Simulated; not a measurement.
# NiGe3: magnetic states

Aim, for NiGe3: relax the cell, then find which magnetic order is lowest, then follow the energy without spin against volume.

Computed with an electronic-structure code (DFT PBEsol, scalar-relativistic, plane waves, PAW, unless a step's input says otherwise).

**1. The starting structure**

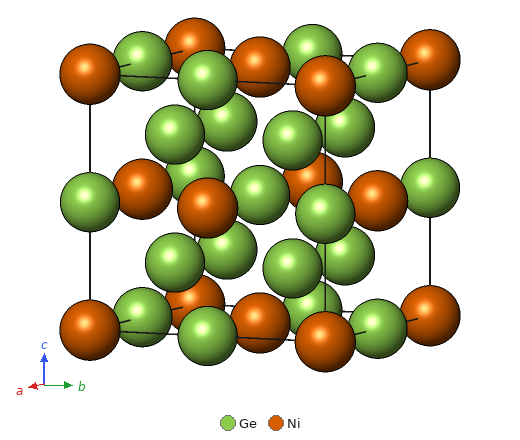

Start, viewed slightly off an axis; germanium green, nickel orange. Atoms on the faces are drawn again on the opposite ones. The cell drawn here is the conventional one.

As a file:

```xyz
4
Lattice="0.0000 3.0356 3.0356 3.0356 0.0000 3.0356 3.0356 3.0356 0.0000" Properties=species:S:1:pos:R:3 pbc="T T T"
Ge    1.5178    1.5178    1.5178
Ge    4.5533    4.5533    4.5533
Ge    3.0356    3.0356    3.0356
Ni    0.0000    0.0000    0.0000
```

This is a hypothetical structure, made by putting the elements on a prototype's sites.

**2. A first look at the start**

Input file input.yaml:

```yaml
crystal:
  lattice:
    - [0.0, 3.0355576021, 3.0355576021]
    - [3.0355576021, 0.0, 3.0355576021]
    - [3.0355576021, 3.0355576021, 0.0]
  atoms:
    - { symbol: Ge, position: [0.25, 0.25, 0.25] }
    - { symbol: Ge, position: [0.75, 0.75, 0.75] }
    - { symbol: Ge, position: [0.5, 0.5, 0.5] }
    - { symbol: Ni, position: [0.0, 0.0, 0.0], spin: 1.0 }
basis:
  ecutwfc: 420
kpoints:
  mp_grid: { grid: [6, 6, 6] }
hamiltonian:
  xc: pbesol
scf:
  occupations: { method: gaussian, width: 0.1 }
  lower_state_search: "off"
output:
  forces: true
  stress: true
  eigenvalues: true
  populations: true
magnetization:
  spin_polarized: true
```

Started as:

```console
$ dft run input.yaml --threads 1 --pin off --max-ram 2560MiB --backend cpu --events-out ev --progress --plain --runs-dir out
```

Output, cut to the lines that bear on the results:

```text
Warning: RAYON_NUM_THREADS=1 ignored (pool sized by the plan → 1); use --threads N
[...]
Pseudopotentials: kind: paw
Pseudopotential: Ge, paw, valence charge 14, recommended cutoff 420 eV (normal), Ge.paw
Pseudopotential: Ni, paw, valence charge 18, recommended cutoff 420 eV (normal), Ni.paw
Functional definition: PBEsol
[...]
Crystal: 4 atoms, lattice volume = 55.943 Å³
Basis set: ecut = 420 eV, 1067 PW (Γ), exchange–correlation on 60×60×60 points (8 copies of the dense FFT grid, shifted against one another)
Bands: 37, of which v1, the nominal top of the filled ones, is band 30 counted from 1 (29 counted from 0)
Symmetry: 48 space group operations
Space group: Fm-3m (ITA 225), of the structure as read, at distance tolerance 3.8e-5 Å
Magnetic group: BNS 225.116 (UNI 1618), of the structure as read, at distance tolerance 3.8e-5 Å
k-points: 16 of 216
[...]
WARN: the starting moments were not kept: the SCF closed with an absolute magnetisation of 6.1e-6 μB, where they sum to 1 μB in size (1 site). That is at most 0.1 of that sum. Measured as dr2_m measures the in/out step, that magnetisation stands 5.0e-11 eV from none, at or under the [...]
Free energy (F): -18564.306529 eV
[...]
E sigma→0 (E₀):  -18564.302620 eV
Entropy (-TS):   -0.007818 eV (-1.954 meV/atom)
Fermi energy:    15.623480 eV
[...]
--- Forces (eV/Å), atoms counted from 1 ---
  atom   1  Ge     0.00000000     0.00000000     0.00000000
  atom   2  Ge     0.00000000    -0.00000000     0.00000000
  atom   3  Ge     0.00000000     0.00000000     0.00000000
  atom   4  Ni    -0.00000000    -0.00000000    -0.00000000
[...]
--- Stress (GPa, compression-positive) ---
       15.084817       0.000000      -0.000000
        0.000000      15.084817      -0.000000
        0.000000       0.000000      15.084817
  P = ⅓ Tr σ = 15.0848 GPa (150.848 kbar)
--- Band table (eV; the first three rows and the last of 32) ---
[...]
--- Löwdin populations: 4 sites ---
  site symbol       q [e]    m [muB]
     0     Ge     14.1024    -0.0000
     1     Ge     14.1024    -0.0000
     2     Ge     14.0170     0.0000
     3     Ni     17.4850     0.0000
  spilling = 0.004886 (of n_electrons = 60.000000)
```

Run time: 3.8 s. Hardware: 1 thread of Intel Xeon 6975P-C (Granite Rapids), shared host; peak memory 0.4 GiB.

Per atom:

| atom | Löwdin electrons |
| --- | --- |
| Ge1 | 14.10 |
| Ge2 | 14.10 |
| Ge3 | 14.02 |
| Ni4 | 17.48 |

The Löwdin counts miss 0.29 of the 60 electrons, which the atomic orbitals do not span, so they are no charges.

From the probe: pressure 15.1 GPa, largest force 0.00 eV/Å, gap on this mesh none (metal). With stress or forces this large, a rough relaxation on a coarse mesh goes ahead of the careful one.

**3. Rough relaxation on the coarse mesh**

Changes to input.yaml since step 2:

```diff
@@ -9,3 +9,3 @@
     - { symbol: Ge, position: [0.5, 0.5, 0.5] }
-    - { symbol: Ni, position: [0.0, 0.0, 0.0], spin: 1.0 }
+    - { symbol: Ni, position: [0.0, 0.0, 0.0] }
 basis:
@@ -18,3 +18,2 @@
   occupations: { method: gaussian, width: 0.1 }
-  lower_state_search: "off"
 output:
@@ -23,4 +22,6 @@
   eigenvalues: true
-  populations: true
-magnetization:
-  spin_polarized: true
+relax:
+  adjacent_minimum: "off"
+  f_tol: 0.05
+  max_steps: 80
+  cell: { stress_tol: 0.5 }
```

Started as:

```console
$ dft run input.yaml --threads 1 --pin off --max-ram 2560MiB --backend cpu --events-out ev --progress --plain --runs-dir out
```

Output:

```text
Warning: RAYON_NUM_THREADS=1 ignored (pool sized by the plan → 1); use --threads N
Engine: dft, x86_64-unknown-linux-gnu
Pseudopotentials: kind: paw
Pseudopotential: Ge, paw, valence charge 14, recommended cutoff 420 eV (normal), Ge.paw
Pseudopotential: Ni, paw, valence charge 18, recommended cutoff 420 eV (normal), Ni.paw
Functional definition: PBEsol
  exchange = pbesol_x
  correlation = pbesol_c
Crystal: 4 atoms, lattice volume = 55.943 Å³
Basis set: ecut = 420 eV, 1067 PW (Γ), exchange–correlation on 60×60×60 points (8 copies of the dense FFT grid, shifted against one another)
Bands: 36, of which v1, the nominal top of the filled ones, is band 30 counted from 1 (29 counted from 0)
Symmetry: 48 space group operations
Space group: Fm-3m (ITA 225), of the structure as read, at distance tolerance 3.8e-5 Å
k-points: 16 of 216
Non-local potential: Ge, projectors of the file, l = 0: 2, l = 1: 2, l = 2: 3, l = 3: 1
Non-local potential: Ni, projectors of the file, l = 0: 3, l = 1: 2, l = 2: 3, l = 3: 1
PAW form: soft (Blöchl's): semilocal exchange-correlation on the pseudo side does not see the compensation charge
PAW frozen core: Ge, regenerated for the run's functional, and the local potential with it (the file was generated under x = pbe(κ = 0.804, μ = 0.2195149727645171), c = pbe(β = 0.06672455060314922))
PAW frozen core: Ni, regenerated for the run's functional, and the local potential with it (the file was generated under x = pbe(κ = 0.804, μ = 0.2195149727645171), c = pbe(β = 0.06672455060314922))
PAW one-centre angular grid: Ge, 590 points (default); XC on 64 Gauss nodes
PAW one-centre angular grid: Ni, 590 points (default); XC on 64 Gauss nodes
Initial density: superposition of atomic densities (neutral atoms: chi_scale 0, normalization atom), corrected by the library's trained network
Initial wavefunctions: pseudopotential atomic-orbital guess
Functional: x = pbesol(κ = 0.804, μ = 0.12345679012345678), c = pbesol(β = 0.046)
SCF iter   1: F=—  HF=-18564.311627 eV  |F-HF|=—  |Δ(HF+E_count)|=         —  Δρ=8.42e-3  dr2=1.92e-2  ethr=1.77e-3  ⟨swp⟩=5.1  Hψ=1918  notcnv=0
preconditioner: auto → Kerker (q_TF=auto, 2.760 Å⁻¹)  [metal: Δε(μ)=0.133 eV  Ē_g=19.768 eV  σ=0.100 eV  W_gap=0.49  n_scr=14 (ndim 8)  ℏωp=35.8 eV  f_vac=0.000  D(μ)=1.60/eV (n_scr^D=14)]
SCF iter   2: F=—  HF=-18564.307605 eV  |F-HF|=—  |Δ(HF+E_count)|=   4.02e-3  Δρ=2.73e-3  dr2=3.46e-3  ethr=3.19e-5  ⟨swp⟩=2.9  Hψ=1221  notcnv=0
preconditioner: auto → none  [insulator: Δε(μ)=0.144 eV  Ē_g=19.804 eV  σ=0.100 eV  W_gap=0.50  n_scr=14 (ndim 8)  ℏωp=35.8 eV  f_vac=0.000  D(μ)=1.56/eV (n_scr^D=14)  ε∞_Penn≈4.3]
SCF iter   3: F=—  HF=-18564.309371 eV  |F-HF|=—  |Δ(HF+E_count)|=   1.77e-3  Δρ=8.79e-3  dr2=3.43e-2  ethr=5.77e-6  ⟨swp⟩=2.0  Hψ=736  notcnv=0  recentre
SCF iter   4: F=—  HF=-18564.306577 eV  |F-HF|=—  |Δ(HF+E_count)|=   2.79e-3  Δρ=6.78e-4  dr2=1.60e-4  ethr=5.77e-6  ⟨swp⟩=2.0  Hψ=1035  notcnv=0  defer=2
SCF iter   5: F=—  HF=-18564.306531 eV  |F-HF|=—  |Δ(HF+E_count)|=   4.60e-5  Δρ=2.24e-4  dr2=2.05e-5  ethr=2.67e-7  ⟨swp⟩=2.1  Hψ=819  notcnv=0  defer=2
SCF iter   6: F=—  HF=-18564.306529 eV  |F-HF|=—  |Δ(HF+E_count)|=   2.26e-6  Δρ=1.98e-5  dr2=8.59e-8  ethr=1.67e-10  ⟨swp⟩=6.2  Hψ=2765  notcnv=0
SCF iter   7: F=-18564.306529 eV  HF=-18564.306529 eV  |F-HF|=2.58e-8  |Δ(HF+E_count)|=   1.93e-7  Δρ=4.94e-6  dr2=1.22e-8  ethr=1.43e-10  ⟨swp⟩=4.9  Hψ=2129  notcnv=0
SCF 1 converged in 7 iterations: F = -18564.306529 eV  dr2 = 1.22e-8
relax step   1: F+E_penalty+E_count = -18564.30652910 eV  Δ(F+E_penalty+E_count) = +0.000e0 eV  max|allowed force component| = 2.082e-17 eV/Å  Δτ_max = 0.0000 Å  P = +15.085 GPa  Ω = 55.943 Å³  (7 SCF iters, dr2 threshold 1.00e-7 eV, accepted)
Crystal: 4 atoms, lattice volume = 62.376 Å³
Basis set: ecut = 420 eV, 1243 PW (Γ), exchange–correlation on 60×60×60 points (8 copies of the dense FFT grid, shifted against one another)
Initial density: handed on by an earlier stage of this run
Initial wavefunctions: those handed on with the density
iter 1 solved again at ethr=1.74e-4 eV; its pass at ethr=3.10e-3 eV (dr2=1.04e-1 eV) is discarded
SCF iter   1: F=—  HF=-18564.595561 eV  |F-HF|=—  |Δ(HF+E_count)|=         —  Δρ=1.07e-2  dr2=9.97e-2  ethr=1.74e-4  ⟨swp⟩=1.1  Hψ=2658  notcnv=0
preconditioner: auto → none  [insulator: Δε(μ)=0.227 eV  Ē_g=19.362 eV  σ=0.100 eV  W_gap=0.50  n_scr=14 (ndim 8)  ℏωp=33.9 eV  f_vac=0.000  D(μ)=1.31/eV (n_scr^D=8)  ε∞_Penn≈4.1]
SCF iter   2: F=—  HF=-18564.586883 eV  |F-HF|=—  |Δ(HF+E_count)|=   8.68e-3  Δρ=5.51e-3  dr2=2.19e-2  ethr=1.66e-4  ⟨swp⟩=1.0  Hψ=576  notcnv=0
SCF iter   3: F=—  HF=-18564.585248 eV  |F-HF|=—  |Δ(HF+E_count)|=   1.64e-3  Δρ=9.95e-4  dr2=2.91e-4  ethr=3.66e-5  ⟨swp⟩=2.1  Hψ=769  notcnv=0
SCF iter   4: F=—  HF=-18564.584995 eV  |F-HF|=—  |Δ(HF+E_count)|=   2.53e-4  Δρ=1.97e-4  dr2=5.11e-6  ethr=4.86e-7  ⟨swp⟩=2.0  Hψ=1059  notcnv=0
SCF iter   5: F=—  HF=-18564.585007 eV  |F-HF|=—  |Δ(HF+E_count)|=   1.22e-5  Δρ=8.81e-5  dr2=2.49e-6  ethr=8.51e-9  ⟨swp⟩=2.0  Hψ=1059  notcnv=0
SCF iter   6: F=-18564.585006 eV  HF=-18564.585007 eV  |F-HF|=3.51e-7  |Δ(HF+E_count)|=   6.40e-7  Δρ=2.90e-5  dr2=3.35e-7  ethr=6.67e-10  ⟨swp⟩=3.3  Hψ=2652  notcnv=0
SCF 2 converged in 6 iterations: F = -18564.585006 eV  dr2 = 3.35e-7
relax step   2: F+E_penalty+E_count = -18564.58500629 eV  Δ(F+E_penalty+E_count) = -2.785e-1 eV  max|allowed force component| = 2.174e-16 eV/Å  Δτ_max = 0.0000 Å  P = +0.235 GPa  Ω = 62.376 Å³  energy of the carried Pulay correction = -1.835e-3 eV  (6 SCF iters, dr2 threshold 4.00e-7 eV, accepted)
Initial wavefunctions: pseudopotential atomic-orbital guess (no wavefunctions were taken with the density)
iter 1 solved again at ethr=2.01e-7 eV; its pass at ethr=3.10e-3 eV (dr2=1.21e-4 eV) is discarded
SCF iter   1: F=—  HF=-18564.584584 eV  |F-HF|=—  |Δ(HF+E_count)|=         —  Δρ=2.90e-3  dr2=1.13e-4  ethr=2.01e-7  ⟨swp⟩=3.0  Hψ=3278  notcnv=0
preconditioner: auto → none  [insulator: Δε(μ)=0.263 eV  Ē_g=19.301 eV  σ=0.100 eV  W_gap=0.50  n_scr=14 (ndim 8)  ℏωp=33.9 eV  f_vac=0.000  D(μ)=1.28/eV (n_scr^D=8)  ε∞_Penn≈4.1]
SCF iter   2: F=—  HF=-18564.586476 eV  |F-HF|=—  |Δ(HF+E_count)|=   1.89e-3  Δρ=1.45e-3  dr2=2.93e-5  ethr=1.88e-7  ⟨swp⟩=1.0  Hψ=576  notcnv=0
SCF iter   3: F=—  HF=-18564.587032 eV  |F-HF|=—  |Δ(HF+E_count)|=   5.56e-4  Δρ=7.38e-5  dr2=1.53e-6  ethr=4.88e-8  ⟨swp⟩=1.0  Hψ=576  notcnv=0
SCF iter   4: F=—  HF=-18564.587028 eV  |F-HF|=—  |Δ(HF+E_count)|=   3.74e-6  Δρ=5.28e-6  dr2=1.19e-8  ethr=2.55e-9  ⟨swp⟩=2.0  Hψ=991  notcnv=0
iter 5 did not close the SCF: its close was put off for the readings that it lacked (scf_convergence_deferred on its scf_iter line)
SCF iter   5: F=-18564.587028 eV  HF=-18564.587028 eV  |F-HF|=7.89e-10  |Δ(HF+E_count)|=  2.44e-10  Δρ=1.72e-6  dr2=1.23e-9  ethr=1.98e-11  ⟨swp⟩=2.6  Hψ=1060  notcnv=0
SCF iter   6: F=-18564.587028 eV  HF=-18564.587028 eV  |F-HF|=2.04e-10  |Δ(HF+E_count)|=  1.09e-11  Δρ=8.30e-7  dr2=2.77e-10  ethr=2.05e-12  ⟨swp⟩=2.4  Hψ=1897  notcnv=0
SCF 3 converged in 6 iterations: F = -18564.587028 eV  dr2 = 2.77e-10
relax step   3: F+E_penalty+E_count = -18564.58702842 eV  Δ(F+E_penalty+E_count) = -2.022e-3 eV  max|allowed force component| = 1.874e-16 eV/Å  Δτ_max = 0.0000 Å  P = +0.278 GPa  Ω = 62.376 Å³  stress off target by 2.78e-1 GPa  SCF on the basis re-selected at this cell (its energy is not comparable with the rows above)  (6 SCF iters)
basis re-selected at this cell: Δ(F+E_penalty+E_count) = -2.022e-3 eV, ΔP = +0.043 GPa vs the last step (what re-selecting the basis moved, of the pressure what is left beyond the Pulay correction that the steps carried, after the strain that the cell walked since its last selection, with what the two solves' SCF thresholds leave and, on support functions, any second-order correction that the steps lacked; it is no measure of the basis error at this ecutwfc). This SCF's stress stands 2.78e-1 GPa from its target on what of the cell is left free (relax.cell.stress_tol is 5.00e-1 GPa) and its largest allowed force component is 1.87e-16 eV/Å (relax.f_tol is 5.00e-2 eV/Å): within both
SCF converged after 6 iterations
Free energy (F): -18564.587028 eV
Harris-Foulkes:  -18564.587028 eV  (|F-HF|=2.04e-10)
Internal energy: -18564.580634 eV  (E = F + TS)
E sigma→0 (E₀):  -18564.583831 eV
Entropy (-TS):   -0.006395 eV (-1.599 meV/atom)
Fermi energy:    13.517412 eV
--- Per-component energies (eV) ---
  E_band       = -608.044136
  E_kinetic    = 618.990766
  E_local      = -10039.893201  (includes V_loc(G=0)·N_el)
  E_nonlocal   = 1895.938477
  E_hartree    = 4339.603841
  E_xc         = -310.725311
  E_vxc        = -304.863526  (∫ρ·V_xc dr)
  E_paw        = -7529.165655  (= ΣΔE_a)
  E_vpaw       = -1457.423726  (= ΣTr[D̂ρ^β])
  E_aug_tail   = 0.000996  (compensation charges beyond the density's cutoff)
  E_ewald      = -7542.281645
  E_core_change = 2.951098  (= ΣΔE_core)
  E_smearing   = -0.006395  (= −TS)
  E_closure    = 0.000000  (closes the sum)
  Σ components = -18564.587028   (vs F -18564.587028, Δ=0.00e0)
--- Forces (eV/Å), atoms counted from 1 ---
  atom   1  Ge    -0.00000000     0.00000000     0.00000000
  atom   2  Ge     0.00000000    -0.00000000    -0.00000000
  atom   3  Ge     0.00000000    -0.00000000     0.00000000
  atom   4  Ni    -0.00000000     0.00000000     0.00000000
  max |Σ_I F_I| component: 5.55e-17 eV/Å
--- Stress (GPa, compression-positive) ---
        0.277551      -0.000000      -0.000000
        0.000000       0.277551      -0.000000
       -0.000000      -0.000000       0.277551
  P = ⅓ Tr σ = 0.2776 GPa (2.776 kbar)
--- Band table (eV; the first three rows and the last of 16) ---
  k-point 0: bands = ["-89.1044", "-49.6689", "-49.6689", "-49.6689", "-11.4362", "-11.4362", "-11.4362", "-11.4174", "-11.4174", "-11.2262", "-11.2262", "-11.2262", "-11.2146", "-11.2146", "-11.1598", "-11.1598", "-11.1598", "-11.1467", "-11.1467", "-0.2127", "8.4674", "10.0449", "10.0449", "10.0449", "10.4243", "11.7447", "11.7447", "12.0651", "12.0651", "12.0651", "14.0984", "14.0984", "14.0984", "15.4571", "15.4571", "15.4571"]
  k-point 1: bands = ["-89.1044", "-49.6689", "-49.6689", "-49.6689", "-11.4390", "-11.4390", "-11.4364", "-11.4134", "-11.4134", "-11.2225", "-11.2225", "-11.2166", "-11.2112", "-11.2112", "-11.1696", "-11.1630", "-11.1630", "-11.1507", "-11.1507", "0.0931", "7.0702", "9.0624", "9.9196", "9.9196", "11.2054", "11.3092", "11.3092", "12.5406", "12.6576", "12.6576", "13.7975", "13.7975", "14.4427", "15.6111", "15.6111", "16.2913"]
  k-point 2: bands = ["-89.1044", "-49.6690", "-49.6689", "-49.6689", "-11.4447", "-11.4447", "-11.4348", "-11.4050", "-11.4050", "-11.2118", "-11.2118", "-11.2040", "-11.2040", "-11.1977", "-11.1910", "-11.1730", "-11.1730", "-11.1589", "-11.1589", "0.9902", "4.7620", "8.3613", "9.6324", "9.6324", "11.3415", "11.3415", "11.4408", "12.6633", "12.6633", "12.7484", "13.1791", "13.1791", "15.4810", "17.1143", "17.1143", "19.4220"]
  k-point 15: bands = ["-89.1044", "-49.6690", "-49.6690", "-49.6689", "-11.4508", "-11.4463", "-11.4343", "-11.4030", "-11.3931", "-11.2258", "-11.2180", "-11.2098", "-11.2057", "-11.1886", "-11.1856", "-11.1781", "-11.1651", "-11.1592", "-11.1505", "3.5864", "3.6186", "4.6875", "7.1945", "9.8428", "11.4815", "11.5762", "11.7093", "12.0966", "12.5002", "12.8584", "14.5364", "16.0178", "17.8924", "19.0026", "19.2295", "19.3804"]
--- Relaxed structure (2 steps of the walk, 2 accepted, 1 SCFs on fresh bases) ---
  F+E_penalty+E_count = -18564.58702842 eV   max|allowed force component| = 1.874e-16 eV/Å   (the final SCF, on the basis selected at the relaxed cell)
  cell:  # Å, volume = 62.3756 Å³
    - [6.385138078722285e-34, 3.1477114616258377, 3.1477114616258377]
    - [3.1477114616258377, 5.095372032895589e-34, 3.1477114616258377]
    - [3.1477114616258377, 3.1477114616258377, -2.388455640419809e-35]
  atoms:
    - { symbol: Ge, position: [0.25, 0.25, 0.25] }
    - { symbol: Ge, position: [0.75, 0.75, 0.75] }
    - { symbol: Ge, position: [0.5, 0.5, 0.5] }
    - { symbol: Ni, position: [1.32178485034545e-33, -3.383769216884352e-34, -1.6495874932311216e-33] }
```

Run time: 3.6 s. Hardware: 1 thread of Intel Xeon 6975P-C (Granite Rapids), shared host; peak memory 0.39 GiB.

The steps of the relaxation:

| step | E - E(step 1) (eV/cell) | largest force component (eV/Å) | pressure (GPa) | volume (Å³) |
| --- | --- | --- | --- | --- |
| 1 | 0.0000 | 0.0000 | 15.09 | 55.94 |
| 2 | -0.2785 | 0.0000 | 0.23 | 62.38 |
| 3 | -0.2805 | 0.0000 | 0.28 | 62.38 |

Step 1 is the start. Step 3 repeats the geometry before it on a plane-wave basis chosen anew for that cell, so its energy need not be comparable with the rows above.

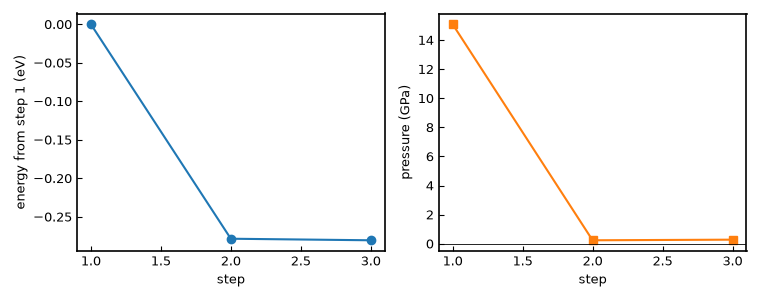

Energy and pressure along the relaxation.

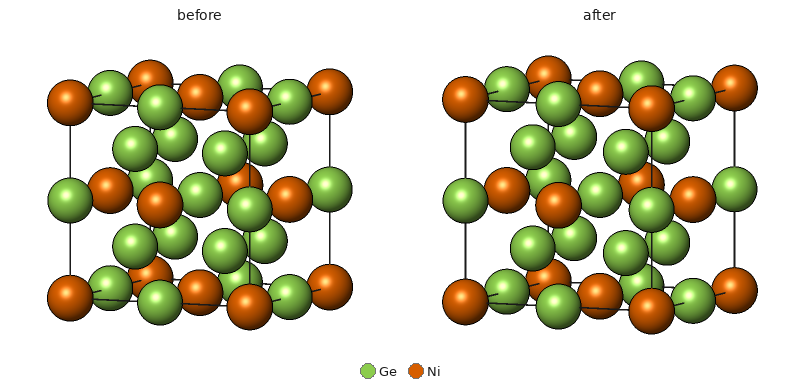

Before and after, at one scale.

Lengths and angles in the start's conventional setting:

|  | before | after | change |
| --- | --- | --- | --- |
| a (Å) | 6.071 | 6.295 | +3.7 % |
| b (Å) | 6.071 | 6.295 | +3.7 % |
| c (Å) | 6.071 | 6.295 | +3.7 % |
| volume (Å³/atom) | 13.99 | 15.59 | +11.5 % |
| shortest distance (Å) | 2.629 | 2.726 | +3.7 % |
| space group (0.01 Å) | Fm-3m | Fm-3m | same |

The run keeps the 48 symmetry operations of the start, so it could not have lowered the symmetry.

(Continued in part 2 of 3.)
